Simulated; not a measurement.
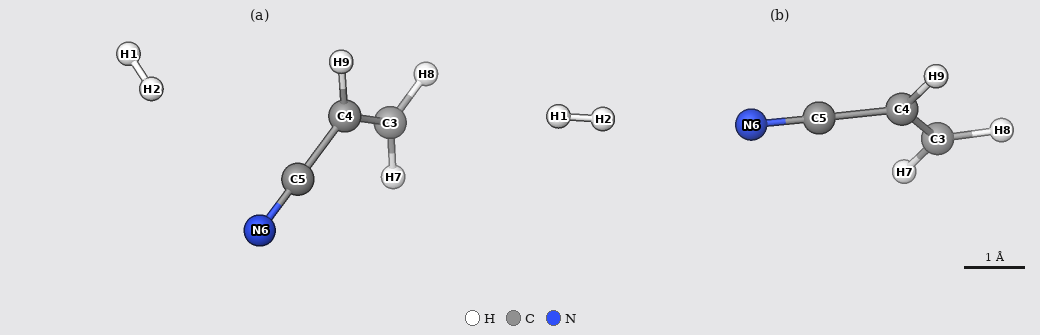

The structure of C3H5N (coarse preliminary run) before (left) and after (right) a relaxation, at one scale.

A ball-and-stick model, seen at a tilt.

Level of theory: RKS PBE-D4/def2-SVP. Settings: force threshold 0.03 eV/Å; at most 250 steps.

Question: What changed between the two?

Answer: H1 moves most after the best rigid fit: 1.99 Å. By element the largest moves are H 1.99 Å, N 1.90 Å, C 1.07 Å. Among the contacts that change: C5–N6 1.147 → 1.174 Å, C3–H7 1.077 → 1.101 Å, C3–C4 1.328 → 1.351 Å, C4–C5 1.411 → 1.430 Å. The energy falls by 3.18 kcal/mol in 38 accepted moves (42 points after the start). Largest force component: 2.5 eV/Å at the start, 0.021 eV/Å at the end. The line search rejected the trial steps at points 25, 30, 32, 39 of the run, counted from 0. The forces were under the threshold at step 29 (counted from 0), but the run went on from there.

Limits of the set-up: the start holds two separate molecules, 2.9 Å apart at their closest, whose relative position is a soft coordinate.

Time and hardware: the run behind this (9 atoms in its input) took 12 s (wall time) on 4 threads of Intel Xeon 6975P-C. The command was `dft run in.yaml --threads 4 --pin off --events-out ev --progress --plain --max-ram 9574MiB`. The host was shared, so the time is rough. The program was a development build.
